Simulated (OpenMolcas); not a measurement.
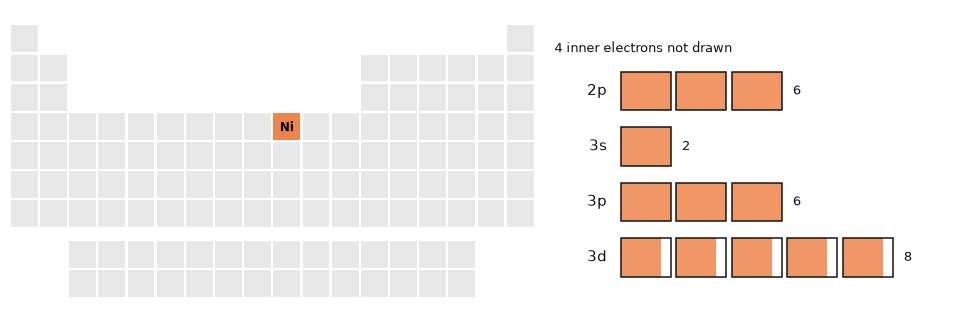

Figure 1. Left, the place of nickel in the periodic table; right, the outer shells of the leading configuration of the lowest level: a box for each of the 2l + 1 orbitals, shaded by the share of the shell that is filled, with the electron count at the right.

Ni²⁺ complex: multiconfigurational calculation

- system: Ni²⁺ with 4 ligands (O; square, 1.98 Å), neutralised by 4 outer point charges of +1.5 e, whose field is part of the energies.
- method: state-averaged CASSCF, active space 8 electrons in the shell 3d, basis ANO-RCC-VDZP on the metal and ANO-RCC-VDZP on the ligands, DKH2 scalar Hamiltonian, spin-orbit coupling by RASSI with atomic mean-field integrals (OpenMolcas)

**Input**
```
&GATEWAY
Coord
5

Ni 0.0 0.0 0.0
O 1.980000 0.000000 0.000000
O 0.000000 1.980000 0.000000
O -1.980000 0.000000 0.000000
O 0.000000 -1.980000 0.000000
Basis=Ni.ANO-RCC-VDZP,O.ANO-RCC-VDZP
Group=XYZ
NoMove
AngMom=0.0 0.0 0.0
AMFI
RICD
XField
2 Angstrom 0
4.380000 0.000000 0.000000 1.500000
0.000000 4.380000 0.000000 1.500000
&SEWARD
&RASSCF
FileOrb=start.orb
Symmetry=1
Spin=3
nActEl=8 0 0
Inactive=13 16
Ras2=5 0
CIRoot=10 10 1
SDav=10
CIMx=300
Iter=150 100
PrWF=0.3
OrbListing=Nothing
MaxOrb=0
LevShft=1.0
>>> COPY $Project.JobIph JOB001
&RASSCF
FileOrb=start.orb
Symmetry=1
Spin=1
nActEl=8 0 0
Inactive=13 16
Ras2=5 0
CIRoot=15 15 1
SDav=15
CIMx=300
Iter=150 100
PrWF=0.3
OrbListing=Nothing
MaxOrb=0
LevShft=1.0
>>> COPY $Project.JobIph JOB002
&RASSI
NrOfJobIphs=2 10 15
1 2 3 4 5 6 7 8 9 10
1 2 3 4 5 6 7 8 9 10 11 12 13 14 15
IphNames
JOB001
JOB002
EJob
SpinOrbit
DIPRint=1.0
SOCoupling=1000.0
Subsets=2
Property=9
'ANGMOM' 1 'ANGMOM' 2 'ANGMOM' 3 'MLTPL  1' 1 'MLTPL  1' 2 'MLTPL  1' 3
'AMFI' 1 'AMFI' 2 'AMFI' 3
SOProperty=3
'ANGMOM' 1 'ANGMOM' 2 'ANGMOM' 3
```

The file start.orb holds starting orbitals from an earlier step. A driver script formed the levels outside the program, from RASSI's spin-orbit matrix and the active-space energies, averaged over the components of each term or state.

Hardware: 1 thread of Arm Neoverse V2, 24 GiB of memory available, shared host.

Command:
```bash
OMP_NUM_THREADS=1 MOLCAS_MEM=2457 MOLCAS_PROJECT=a pymolcas a.inp > a.log  # once for each step of the input, in one work folder
```

**The program's output (extracts)**
```
--- SEWARD ---
Basis set label: NI.ANO-RCC...5S4P2D1F.

      Electronic valence basis set:
      ------------------
      Associated Effective Charge  28.000000 au
      Associated Actual Charge     28.000000 au
      Nuclear Model: Point charge

      Shell  nPrim  nBasis  Cartesian Spherical Contaminant
         s      21       5        X
         p      15       4        X
         d      10       2                 X
         f       6       1                 X
                  Relativistic Douglas-Kroll-Hess integrals:
                    - DKH order of Hamiltonian: 2
                    - DKH order of Properties : 0
                  Atomic mean-field integrals
--- RASSCF ---
Wave function specifications:
      -----------------------------

      Number of closed shell electrons          58
      Number of electrons in active shells       8
      Max number of holes in RAS1 space          0
      Max nr of electrons in RAS3 space          0
      Number of inactive orbitals               29
      Number of active orbitals                  5
      Number of secondary orbitals              56
      Spin quantum number                      1.0
      State symmetry                             1
Orbital specifications:
      -----------------------

      Symmetry species                           1   2
                                                ag  au
      Frozen orbitals                            0   0
      Inactive orbitals                         13  16
      Active orbitals                            5   0
      RAS1 orbitals                              0   0
      RAS2 orbitals                              5   0
      RAS3 orbitals                              0   0
      Secondary orbitals                        25  31
      Deleted orbitals                           0   0
      Number of basis functions                 43  47
      Number of CSFs                            10
      Number of root(s) required                10
      Iter CI   SX   CI       RASSCF       Energy    max ROT     max BLB   max BLB  Level Ln srch  Step   QN
          iter iter root      energy       change     param      element    value   shift minimum  type update
 Nr of preliminary CI iterations:   1
      Total energies have been shifted. Add                -1000.00 au
        1   1   10    0  -818.58004712    0.00E+00  -9.40E-02   11  36 1 -6.53E-01*  1.54   0.00    SX    NO
        2   1   11    0  -820.20570715   -1.63E+00*  7.33E-02    9  31 2 -3.40E-01*  1.16   0.00    SX    NO
        3   1   11    0  -820.64747240   -4.42E-01* -3.35E-02    9  31 2 -1.26E-01*  1.04   0.00    SX    NO
        4   1   10    0  -820.71218013   -6.47E-02* -1.79E-02   10  35 1  5.93E-02*  1.01   0.00    SX    NO
        5   1   10    0  -820.73392696   -2.17E-02* -2.28E-02    6  25 1 -4.41E-02*  1.01   2.50    LS   YES
        6   1   10    0  -820.74904241   -1.51E-02* -2.20E-02    6  25 1 -3.03E-02*  1.00   1.56    QN   YES
        7   1    9    0  -820.75560065   -6.56E-03*  2.05E-02    6  25 1 -1.92E-02*  1.00   1.72    QN   YES
        8   1    9    0  -820.75899536   -3.39E-03* -1.17E-02   10  35 1 -1.31E-02*  1.00   1.50    QN   YES
        9   1    9    0  -820.76009387   -1.10E-03* -5.72E-03    6  19 1 -6.41E-03*  1.00   1.44    QN   YES
       10   1    9    0  -820.76044430   -3.50E-04* -3.76E-03   11  19 2  3.67E-03*  1.01   1.53    QN   YES
       11   1    8    0  -820.76059721   -1.53E-04* -2.23E-03   13  41 2 -2.97E-03*  1.01   1.49    QN   YES
       12   1    8    0  -820.76065327   -5.61E-05* -8.05E-04   10  35 1  1.39E-03*  1.01   1.35    QN   YES
       13   1    7    0  -820.76066616   -1.29E-05* -3.77E-04   13  18 2  6.94E-04*  1.01   1.28    QN   YES
       14   1    7    0  -820.76066879   -2.63E-06*  2.36E-04   13  41 2  3.45E-04*  1.01   1.31    QN   YES
       15   1    7    0  -820.76066951   -7.14E-07*  1.36E-04   13  41 2  1.89E-04*  1.01   1.37    QN   YES
       16   1    6    0  -820.76066971   -2.03E-07* -5.49E-05    8  17 2 -7.64E-05   1.01   1.31    QN   YES
       17   1    6    0  -820.76066976   -4.61E-08* -2.11E-05    8  17 2 -3.86E-05   1.01   1.34    QN   YES
       18   1    5    0  -820.76066977   -1.04E-08* -8.77E-06    8  31 2 -2.23E-05   1.01   1.33    QN   YES
       19   1    5    0  -820.76066977   -1.88E-09  -3.97E-06    8  31 2 -6.58E-06   1.01   1.29    QN   YES
      Convergence after 19 iterations
       20   1    5    0  -820.76066977   -2.75E-10  -3.97E-06   13  39 2 -3.12E-06   1.01   1.29    QN   YES
      Natural orbitals and occupation numbers for root  1
      sym 1:   2.000000   1.932741   1.932741   1.067259   1.067259
      Natural orbitals and occupation numbers for root  2
      sym 1:   1.932741   1.067259   2.000000   1.932741   1.067259
      Natural orbitals and occupation numbers for root  3
      sym 1:   2.000000   2.000000   1.000000   1.000000   2.000000
::    RASSCF root number  1 Total energy:  -1820.80832885
::    RASSCF root number  2 Total energy:  -1820.80832885
::    RASSCF root number  3 Total energy:  -1820.80163766
::    RASSCF root number  4 Total energy:  -1820.79238717
::    RASSCF root number  5 Total energy:  -1820.77599962
::    RASSCF root number  6 Total energy:  -1820.77599962
::    RASSCF root number  7 Total energy:  -1820.76972554
::    RASSCF root number  8 Total energy:  -1820.71973594
::    RASSCF root number  9 Total energy:  -1820.67727724
::    RASSCF root number 10 Total energy:  -1820.67727724
--- RASSCF ---
Wave function specifications:
      -----------------------------

      Number of closed shell electrons          58
      Number of electrons in active shells       8
      Max number of holes in RAS1 space          0
      Max nr of electrons in RAS3 space          0
      Number of inactive orbitals               29
      Number of active orbitals                  5
      Number of secondary orbitals              56
      Spin quantum number                      0.0
      State symmetry                             1
Orbital specifications:
      -----------------------

      Symmetry species                           1   2
                                                ag  au
      Frozen orbitals                            0   0
      Inactive orbitals                         13  16
      Active orbitals                            5   0
      RAS1 orbitals                              0   0
      RAS2 orbitals                              5   0
      RAS3 orbitals                              0   0
      Secondary orbitals                        25  31
      Deleted orbitals                           0   0
      Number of basis functions                 43  47
      Number of CSFs                            15
      Number of root(s) required                15
      Iter CI   SX   CI       RASSCF       Energy    max ROT     max BLB   max BLB  Level Ln srch  Step   QN
          iter iter root      energy       change     param      element    value   shift minimum  type update
 Nr of preliminary CI iterations:   1
      Total energies have been shifted. Add                -1000.00 au
        1   1    9    0  -820.67831407    0.00E+00   9.28E-03   14  20 1 -1.08E-02*  1.05   0.00    SX    NO
        2   1    8    0  -820.67868848   -3.74E-04* -6.00E-03    6  29 2 -6.18E-03*  1.05   0.00    SX    NO
        3   1    8    0  -820.67880261   -1.14E-04* -3.02E-03   14  20 1 -2.40E-03*  1.05   0.00    SX    NO
        4   1    7    0  -820.67884086   -3.83E-05*  1.90E-03    6  29 2 -1.19E-03*  1.05   0.00    SX    NO
        5   1    7    0  -820.67885440   -1.35E-05*  2.18E-03   16  19 1 -7.09E-04*  1.05   2.15    LS   YES
        6   1    8    0  -820.67885987   -5.47E-06* -6.52E-04    6  29 2  1.74E-03*  1.05   1.01    QN   YES
        7   1    7    0  -820.67886239   -2.53E-06* -1.85E-04   14  20 1  3.91E-04*  1.05   0.85    QN   YES
        8   1    6    0  -820.67886270   -3.06E-07* -2.05E-04   16  19 1 -2.26E-04*  1.05   1.60    QN   YES
        9   1    6    0  -820.67886288   -1.76E-07* -1.28E-04   16  19 1 -1.15E-04*  1.05   1.34    QN   YES
       10   1    6    0  -820.67886291   -3.79E-08* -4.89E-05   14  20 1 -4.59E-05   1.05   1.33    QN   YES
       11   1    5    0  -820.67886292   -7.49E-09   1.63E-05    8  25 1 -2.09E-05   1.05   1.39    QN   YES
      Convergence after 11 iterations
       12   1    5    0  -820.67886292   -1.97E-09   1.63E-05    8  25 1 -1.21E-05   1.05   1.39    QN   YES
      Natural orbitals and occupation numbers for root  1
      sym 1:   1.930888   1.912991   1.930888   1.996755   0.228479
      Natural orbitals and occupation numbers for root  2
      sym 1:   1.838936   1.838936   1.161064   2.000000   1.161064
      Natural orbitals and occupation numbers for root  3
      sym 1:   1.838936   1.838936   2.000000   1.161064   1.161064
::    RASSCF root number  1 Total energy:  -1820.76096274
::    RASSCF root number  2 Total energy:  -1820.73103107
::    RASSCF root number  3 Total energy:  -1820.73103107
::    RASSCF root number  4 Total energy:  -1820.72590841
::    RASSCF root number  5 Total energy:  -1820.72230256
::    RASSCF root number  6 Total energy:  -1820.70312387
::    RASSCF root number  7 Total energy:  -1820.69644236
::    RASSCF root number  8 Total energy:  -1820.68256154
::    RASSCF root number  9 Total energy:  -1820.68256154
::    RASSCF root number 10 Total energy:  -1820.66139649
::    RASSCF root number 11 Total energy:  -1820.65483031
::    RASSCF root number 12 Total energy:  -1820.64280274
::    RASSCF root number 13 Total energy:  -1820.64280274
::    RASSCF root number 14 Total energy:  -1820.63768471
::    RASSCF root number 15 Total energy:  -1820.50750172
--- RASSI ---
SPIN-FREE ENERGIES:
  (Shifted by EMIN (a.u.) =      -1820.8083288490)

 SF State       Relative EMIN(au)   Rel lowest level(eV)    D:o, cm**(-1)

     1             0.0000000000        0.0000000000              0.0000
     2             0.0000000000        0.0000000000              0.0000
     3             0.0066911884        0.1820765118           1468.5461
     4             0.0159416802        0.4337952177           3498.7944
     5             0.0323292337        0.8797232653           7095.4466
     6             0.0323292337        0.8797232653           7095.4466
     7             0.0386033128        1.0504496551           8472.4478
    11             0.0473661063        1.2888974142          10395.6587
    12             0.0772977818        2.1033797967          16964.9022
    13             0.0772977818        2.1033797967          16964.9022
    14             0.0824204342        2.2427742691          18089.1944
    15             0.0860262938        2.3408947091          18880.5891
     8             0.0885929125        2.4107359601          19443.8968
    16             0.1052049796        2.8627733358          23089.8241
    17             0.1118864845        3.0445863445          24556.2449
    18             0.1257673131        3.4223029340          27602.7347
    19             0.1257673131        3.4223029340          27602.7347
    10             0.1310516119        3.5660960307          28762.5042
     9             0.1310516119        3.5660960307          28762.5042
    20             0.1469323618        3.9982332499          32247.9259
    21             0.1534985438        4.1769081636          33689.0363
    22             0.1655261041        4.5041947533          36328.7807
    23             0.1655261041        4.5041947533          36328.7807
    24             0.1706441435        4.6434636985          37452.0605
    25             0.3008271320        8.1859232813          66023.9239
     Dipole printing threshold changed to   1.00000000E+00
Eigenvalues of complex Hamiltonian:
   -----------------------------------
  (Shifted by EMIN (a.u.) =      -1820.8083288490)

 SO State       Relative EMIN(au)   Rel lowest level(eV)    D:o, cm**(-1)

     1            -0.0035258323        0.0000000000              0.0000
     2            -0.0032293141        0.0080686713             65.0782
     3            -0.0012420878        0.0621438546            501.2240
     4            -0.0012420878        0.0621438546            501.2240
     5             0.0001767376        0.1007520592            812.6202
     6             0.0025403650        0.1650696383           1331.3764
     7             0.0072413651        0.2929903662           2363.1267
     8             0.0072413651        0.2929903662           2363.1267
     9             0.0089510373        0.3395129173           2738.3564
    10             0.0146192905        0.4937539442           3982.3941
    11             0.0156036222        0.5205389744           4198.4300
    12             0.0156036222        0.5205389743           4198.4300
    13             0.0304357324        0.9241412551           7453.7019
    14             0.0314620929        0.9520699479           7678.9620
    15             0.0314620930        0.9520699482           7678.9620
    16             0.0324102221        0.9778698556           7887.0523
    17             0.0326534480        0.9844883717           7940.4342
    18             0.0330011462        0.9939497197           8016.7451
    19             0.0398666774        1.1807703406           9523.5551
    20             0.0398666774        1.1807703404           9523.5551
    21             0.0405206291        1.1985652748           9667.0809
    22             0.0480636994        1.4038226731          11322.5935
    23             0.0767775368        2.1851659941          17624.5523
    24             0.0767775368        2.1851659943          17624.5523
    25             0.0825431864        2.3420573115          18889.9661
    26             0.0860737949        2.4381300641          19664.8452
    27             0.0884579350        2.5030058200          20188.1034
    28             0.0893716600        2.5278695443          20388.6429
    29             0.0893716600        2.5278695445          20388.6429
    30             0.1054384057        2.9650679678          23914.8860
    31             0.1109418235        3.1148235933          25122.7465
    32             0.1258281040        3.5198999228          28389.9075
    33             0.1258281040        3.5198999228          28389.9075
    34             0.1296655874        3.6243231666          29232.1377
    35             0.1306538053        3.6512139452          29449.0265
    36             0.1312648837        3.6678422355          29583.1427
    37             0.1312648837        3.6678422355          29583.1427
    38             0.1325263127        3.7021674666          29859.9944
    39             0.1325603384        3.7030933545          29867.4622
    40             0.1472235522        4.1020997288          33085.6656
    41             0.1535970577        4.2755316467          34484.4884
Weights of the five most important spin-orbit-free states for each spin-orbit state.

 SO State  Total energy (au)           Spin-free states, spin, and weights
 -------------------------------------------------------------------------------------------------------
    1        -0.003526       2 1.0  0.4912    1 1.0  0.4912    4 1.0  0.0115    5 1.0  0.0020    6 1.0  0.0020
    2        -0.003229       2 1.0  0.4964    1 1.0  0.4964    5 1.0  0.0030    6 1.0  0.0030   14 0.0  0.0010
    3        -0.001242       2 1.0  0.5839    1 1.0  0.2906    3 1.0  0.1136    4 1.0  0.0098    7 1.0  0.0012
    4        -0.001242       1 1.0  0.5839    2 1.0  0.2906    3 1.0  0.1136    4 1.0  0.0098    7 1.0  0.0012
    5         0.000177       1 1.0  0.3583    2 1.0  0.3583    3 1.0  0.2738    6 1.0  0.0046    5 1.0  0.0046
    6         0.002540       1 1.0  0.4952    2 1.0  0.4952    5 1.0  0.0039    6 1.0  0.0039   15 0.0  0.0017
    7         0.007241       3 1.0  0.8755    2 1.0  0.1109    7 1.0  0.0072    4 1.0  0.0038   13 0.0  0.0015
    8         0.007241       3 1.0  0.8755    1 1.0  0.1109    7 1.0  0.0072    4 1.0  0.0038   12 0.0  0.0015
    9         0.008951       3 1.0  0.7232    1 1.0  0.1377    2 1.0  0.1377   17 0.0  0.0013    9 1.0  0.0000
   10         0.014619       4 1.0  0.9264    5 1.0  0.0261    6 1.0  0.0261   11 0.0  0.0135    1 1.0  0.0036
   11         0.015604       4 1.0  0.9545    6 1.0  0.0312    2 1.0  0.0130    3 1.0  0.0005    7 1.0  0.0005
   12         0.015604       4 1.0  0.9545    5 1.0  0.0312    1 1.0  0.0130    3 1.0  0.0005    7 1.0  0.0005
```

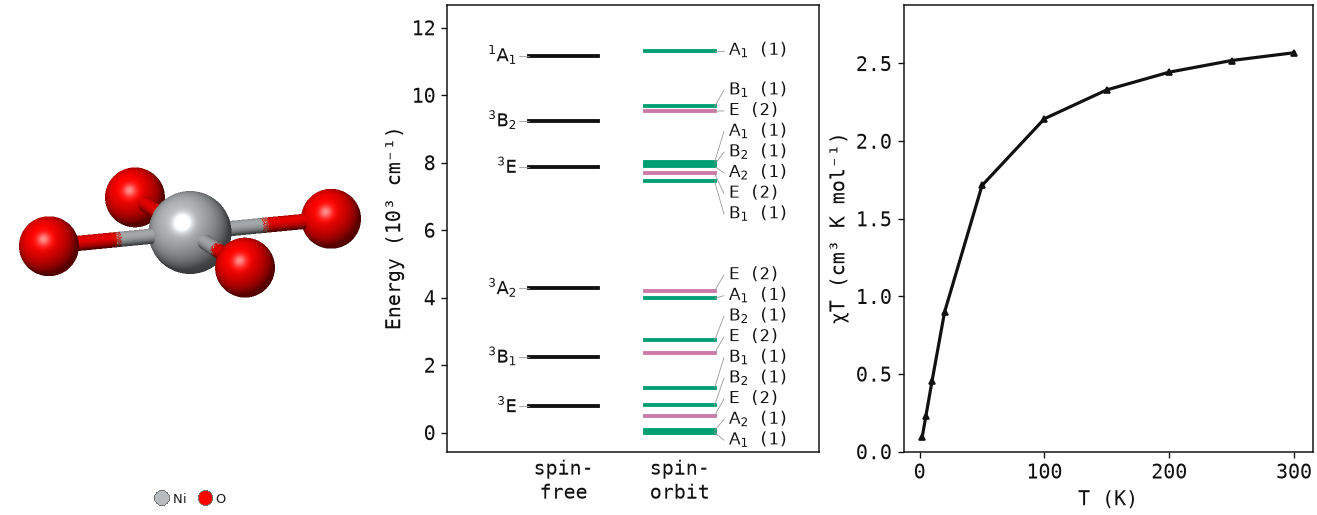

Figure 2. Ni²⁺ (3d⁸) with 4 ligands, O²⁻, at 1.98 Å (arrangement: square, D4h), neutralised by outer point charges of +1.5 e, and its levels and susceptibility. Labels give the representation in O, Td, D4 or D3 as the site allows (double group for half-integer spin) where it could be assigned and, in brackets, the degeneracy; spin-free states, where drawn, share the zero of the spin-orbit levels. Powder susceptibility by Van Vleck's formula. The ground level is A₁, non-degenerate, 100 % from states of spin multiplicity 3. The next level lies at 65 cm⁻¹ (A₂). The lowest spin-free state is ³E, from the free-ion F term; of the same spin there follow at 1,470 cm⁻¹ (³B₁), 3,500 cm⁻¹ (³A₂) and 7,100 cm⁻¹ (³E) above it. χT is 0.0916 cm³ K mol⁻¹ at 2 K and 2.57 at 300 K, an effective moment of 4.53 μB. The active orbitals hold 93 to 98 % metal character (Löwdin), and the Mulliken charge of the metal is +1.60.

**Key numbers**

- outcome: converged
- energy of the lowest spin-free term: −1820.80833 hartree
- energy of the lowest spin-orbit level: −1820.81185 hartree
- largest spread among components of a term: 0.0 cm⁻¹
- wall time: 8.6 s
- peak memory: 0.18 GiB

**Notes**

Without dynamic correlation the splittings between terms come out too large, often by 20 to 50 %. Caveats: bare point charges leave oxide and sulfide ligands too diffuse, field too small; distances are set from ionic radii, not optimised.
